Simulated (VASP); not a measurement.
Potential calculation of GaAs (part 1 of 2)

GaAs (Imm2, 4 atoms in the cell), computed with Kohn-Sham DFT of a periodic cell, LDA, VASP PAW LDA potentials, recommended, no spin polarisation (VASP 6.6.1).

The structure was built on a prototype by a generator; it need not be a known phase.

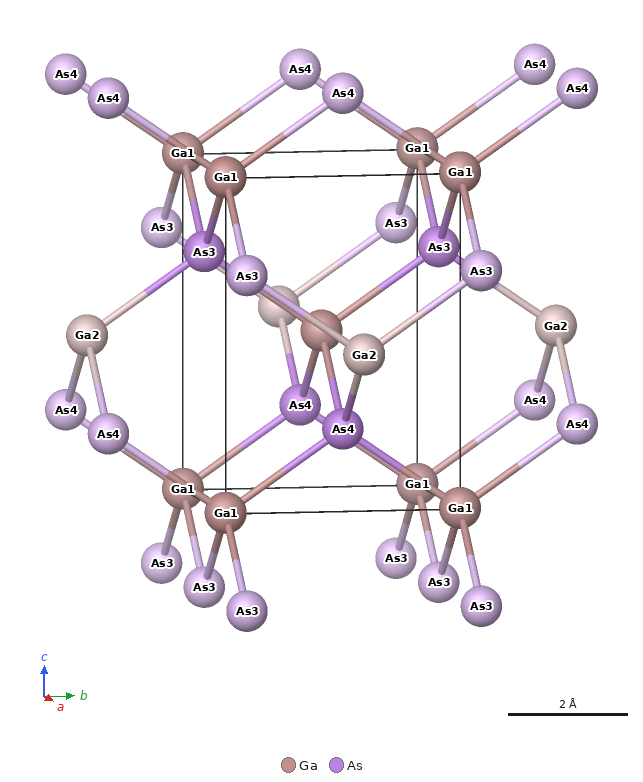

*The structure (ball-and-stick view of the cell of the calculation, set on other vectors, seen slightly off an axis; neighbours outside the cell are drawn fainter; atoms are numbered from 1 in the order of the input).*

INCAR:
```
  ALGO = Normal
  EDIFF = 1E-6
  ENCUT = 220
  ISIF = 2
  ISMEAR = 0
  LASPH = True
  LCHARG = True
  LREAL = False
  LVHAR = True
  LWAVE = False
  NELM = 80
  PREC = Accurate
  SIGMA = 0.02
```

KPOINTS:
```
k-points
0
Gamma
  3 3 3
```

POSCAR:
```
GaAs                                    
1.0
    4.0363147773      0.0000000000      0.0000000000
    0.0000000000      5.7082111000      0.0000000000
    0.0000000000      0.0000000000      3.8201946744
  Ga              As            
     2     2
Direct
     0.0000000000000000    0.9963055891988558    0.0000000000000000
     0.5000000000000000    0.4963055891988558    0.5000000000000000
     0.0000000000000000    0.2536944108011442    0.5000000000000000
     0.5000000000000000    0.7536944108011443    0.0000000000000000
```

Machine: 1 thread of Intel Xeon (Granite Rapids), 64 GiB of memory available, shared host.

Run as:
```bash
cat potpaw_LDA.64/Ga_d/POTCAR potpaw_LDA.64/As/POTCAR > POTCAR
mpirun -np 1 vasp_std > vasp.out
```

OSZICAR:
```
N       E                     dE             d eps       ncg     rms          rms(c)
DAV:   1     0.156169767319E+03    0.15617E+03   -0.11840E+04   352   0.135E+03
DAV:   2    -0.573622976760E+01   -0.16191E+03   -0.15759E+03   388   0.297E+02
DAV:   3    -0.187568315296E+02   -0.13021E+02   -0.12961E+02   418   0.812E+01
DAV:   4    -0.190395896416E+02   -0.28276E+00   -0.28190E+00   438   0.126E+01
DAV:   5    -0.190455675760E+02   -0.59779E-02   -0.59767E-02   426   0.142E+00    0.456E+00
DAV:   6    -0.185433829380E+02    0.50218E+00   -0.96722E-01   512   0.147E+01    0.250E+00
DAV:   7    -0.184504935300E+02    0.92889E-01   -0.33114E-01   388   0.412E+00    0.831E-01
DAV:   8    -0.184445636683E+02    0.59299E-02   -0.61784E-02   388   0.299E+00    0.192E-01
DAV:   9    -0.184443201729E+02    0.24350E-03   -0.57829E-03   418   0.120E+00    0.684E-02
DAV:  10    -0.184442823943E+02    0.37779E-04   -0.58832E-04   388   0.260E-01    0.278E-02
DAV:  11    -0.184442992988E+02   -0.16904E-04   -0.10475E-04   496   0.105E-01    0.107E-02
DAV:  12    -0.184442962265E+02    0.30723E-05   -0.23665E-05   388   0.512E-02    0.805E-03
DAV:  13    -0.184442963203E+02   -0.93835E-07   -0.47561E-06   362   0.102E-02
   1 F= -.18444296E+02 E0= -.18444296E+02  d E =-.670875E-07
```

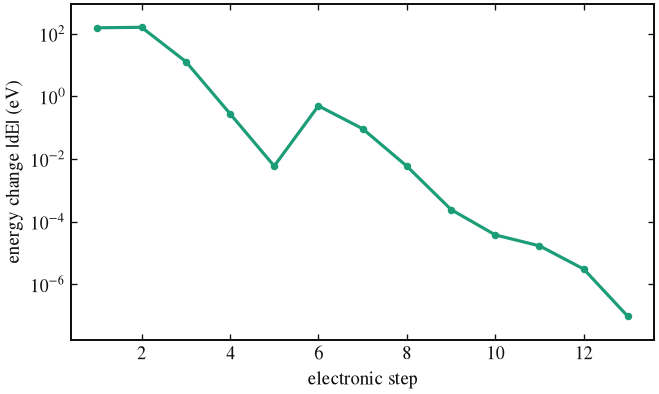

*Convergence of the self-consistent field: energy change |dE| against the electronic step.*

It takes 13 electronic steps. The density is held fixed in the first few steps, and dE rises again when its update begins.

Parts of OUTCAR:
```
EDIFF = 1E-6
   ENCUT = 220
   ISIF = 2
   ISMEAR = 0
   LASPH = True
   LREAL = False
   NELM = 80
   PREC = Accurate

 ion  position               nearest neighbor table
   1  0.000  0.996  0.000-   3 2.41   3 2.41   4 2.45   4 2.45
   2  0.500  0.496  0.500-   4 2.41   4 2.41   3 2.45   3 2.45
   3  0.000  0.254  0.500-   1 2.41   1 2.41   2 2.45   2 2.45
   4  0.500  0.754  0.000-   2 2.41   2 2.41   1 2.45   1 2.45

  LATTYP: Found a simple orthorhombic cell.
 ALAT       =     3.8201946744
 B/A-ratio  =     1.0565730601
 C/A-ratio  =     1.4942199512

  Lattice vectors:

 A1 = (   0.0000000000,   0.0000000000,   3.8201946744)
 A2 = (   4.0363147773,   0.0000000000,   0.0000000000)
 A3 = (   0.0000000000,   5.7082111000,   0.0000000000)

Analysis of symmetry for initial positions (statically):
=====================================================================
 Subroutine PRICEL returns following result:

  LATTYP: Found a body centered orthorhombic cell.
 ALAT       =     3.8201946744
 B/A-ratio  =     1.0565730601
 C/A-ratio  =     1.4942199512

  Lattice vectors:

 A1 = (  -2.0181573887,  -2.8541055500,  -1.9100973372)
 A2 = (   2.0181573887,  -2.8541055500,   1.9100973372)
 A3 = (  -2.0181573887,   2.8541055500,   1.9100973372)

   2 primitive cells build up your supercell.

 Routine SETGRP: Setting up the symmetry group for a
 simple orthorhombic supercell.

 Subroutine GETGRP returns: Found  4 space group operations
 (whereof  4 operations were pure point group operations)
 out of a pool of  8 trial point group operations.

The static configuration has the point symmetry C_2v.

Analysis of symmetry for dynamics (positions and initial velocities):
=====================================================================
 Subroutine PRICEL returns following result:

  LATTYP: Found a body centered orthorhombic cell.
 ALAT       =     3.8201946744
 B/A-ratio  =     1.0565730601
 C/A-ratio  =     1.4942199512

  Lattice vectors:

 A1 = (  -2.0181573887,  -2.8541055500,  -1.9100973372)
 A2 = (   2.0181573887,  -2.8541055500,   1.9100973372)
 A3 = (  -2.0181573887,   2.8541055500,   1.9100973372)

   2 primitive cells build up your supercell.

 Routine SETGRP: Setting up the symmetry group for a
 simple orthorhombic supercell.

 Subroutine GETGRP returns: Found  4 space group operations
 (whereof  4 operations were pure point group operations)
 out of a pool of  8 trial point group operations.

The dynamic configuration has the point symmetry C_2v.

 Subroutine INISYM returns: Found  4 space group operations
 (whereof  4 operations are pure point group operations),
 and found     2 'primitive' translations

----------------------------------------------------------------------------------------

                                     Primitive cell

  volume of cell :      44.0089

  direct lattice vectors                    reciprocal lattice vectors
    -2.018157389 -2.854105550 -1.910097337    -0.247750747 -0.175186233  0.000000000
     2.018157389 -2.854105550  1.910097337     0.000000000 -0.175186233  0.261766765
    -2.018157389  2.854105550  1.910097337    -0.247750747  0.000000000  0.261766765

  length of vectors
     3.983384186  3.983384186  3.983384186     0.303431456  0.314979452  0.360419577

  position of ions in fractional coordinates (direct lattice)
     0.003694411  0.003694411  0.000000000
     0.746305589  0.246305589  0.500000000

  ion indices of the primitive-cell ions
   primitive index   ion index
                 1           1
                 2           4

----------------------------------------------------------------------------------------

 KPOINTS: k-points

Automatic generation of k-mesh.
 Grid dimensions read from file:
 generate k-points for:    3    3    3

 Generating k-lattice:

  Cartesian coordinates                     Fractional coordinates (reciprocal lattice)
     0.082583582  0.000000000  0.000000000     0.333333333  0.000000000  0.000000000
     0.000000000  0.058395411  0.000000000     0.000000000  0.333333333  0.000000000
     0.000000000  0.000000000  0.087255588     0.000000000  0.000000000  0.333333333

  Length of vectors
     0.082583582  0.058395411  0.087255588

  Shift w.r.t. Gamma in fractional coordinates (k-lattice)
     0.000000000  0.000000000  0.000000000

 Subroutine IBZKPT returns following result:
 ===========================================

 Found      8 irreducible k-points:

 Following reciprocal coordinates:
            Coordinates               Weight
  0.000000  0.000000  0.000000      1.000000
  0.333333  0.000000  0.000000      2.000000
  0.000000  0.333333  0.000000      2.000000
  0.333333  0.333333  0.000000      4.000000
  0.000000  0.000000  0.333333      2.000000
  0.333333  0.000000  0.333333      4.000000
  0.000000  0.333333  0.333333      4.000000
  0.333333  0.333333  0.333333      8.000000
   k-points           NKPTS =      8   k-points in BZ     NKDIM =      8   number of bands    NBANDS=     22
   number of dos      NEDOS =    301   number of ions     NIONS =      4
   total plane-waves  NPLWV =  10080
   dimension x,y,z NGX =    20 NGY =   28 NGZ =   18
   dimension x,y,z NGXF=    40 NGYF=   56 NGZF=   36
   ions per type =               2   2
   NGX,Y,Z   is equivalent  to a cutoff of   8.24,  8.15,  7.83 a.u.
   NGXF,Y,Z  is equivalent  to a cutoff of  16.48, 16.31, 15.67 a.u.
 SYSTEM =  unknown system
   PREC   = accura    normal or accurate (medium, high low for compatibility)
   ISTART =      0    job   : 0-new  1-cont  2-samecut
   ICHARG =      2    charge: 1-file 2-atom 10-const
   ISPIN  =      1    spin polarized calculation?
   LNONCOLLINEAR =      F non collinear calculations
   LSORBIT =      F    spin-orbit coupling
   LASPH  =      T    aspherical Exc in radial PAW
   ENCUT  =  220.0 eV  16.17 Ry    4.02 a.u.   4.88  6.90  4.62*2*pi/ulx,y,z
   NELM   =     80;   NELMIN=  2; NELMDL= -5     # of ELM steps
   EDIFF  = 0.1E-05   stopping-criterion for ELM
   LREAL  =      F    real-space projection
   EDIFFG = 0.1E-04   stopping-criterion for IOM
   NSW    =      0    number of steps for IOM
   IBRION =     -1    ionic relax: 0-MD 1-quasi-New 2-CG
   NFREE  =      0    steps in history (QN), initial steepest desc. (CG)
   ISIF   =      2    stress and relaxation
   ISYM   =      2    0-nonsym 1-usesym 2-fastsym
   POTIM  = 0.5000    time-step for ionic-motion
   TEBEG  =    0.0;   TEEND  =   0.0 temperature during run
   PSTRESS=    0.0 pullay stress
   NELECT =      36.0000    total number of electrons
   NUPDOWN=      -1.0000    fix difference up-down
   EMIN   =  10.00;   EMAX   =-10.00  energy-range for DOS
   EFERMI =   0.00;   METHOD = LEGACY
   ISMEAR =     0;   SIGMA  =   0.02  broadening in eV -4-tet -1-fermi 0-gaus
   EFERMI_NEDOS =   21; number of points for ismear=-14 and -15
   IALGO  =     38    algorithm
   IMIX   =      4    mixing-type and parameters
     AMIX     =   0.40;   BMIX     =  1.00
     AMIX_MAG =   1.60;   BMIX_MAG =  1.00
  volume/ion in A,a.u.               =      22.00       148.49
  Fermi-wavevector in a.u.,A,eV,Ry     =   1.215212  2.296418 20.092279  1.476741
  Thomas-Fermi vector in A             =   2.350607
   LORBIT       =      0    0 simple, 1 ext, 2 COOP (PROOUT), +10 PAW based schemes
   GGA     = CA    functional components
   LHFCALC =     F    Hartree Fock is set to
   AEXX    =    0.0000 exact exchange contribution
   IVDW    =     0    specifies the selected vdW correction
   LEPSILON=     F    determine dielectric tensor
   LRPA    =     F    only Hartree local field effects (RPA)
 non-spin polarized calculation
 Gauss-broadening in eV      SIGMA  =   0.02
  energy-cutoff  :      220.00
  volume of cell :       88.02
 maximum number of plane-waves:       665
 NGX is ok and might be reduce to    20
   NGX =  9   NGY = 13   NGZ =  9

 number of electron      36.0000044 magnetization
```

Cost: the VASP run behind this (4 atoms in its input) took 2.8 s on one MPI rank of Intel Xeon 6975P-C (Granite Rapids). The machine was shared with other jobs, which can slow a run.
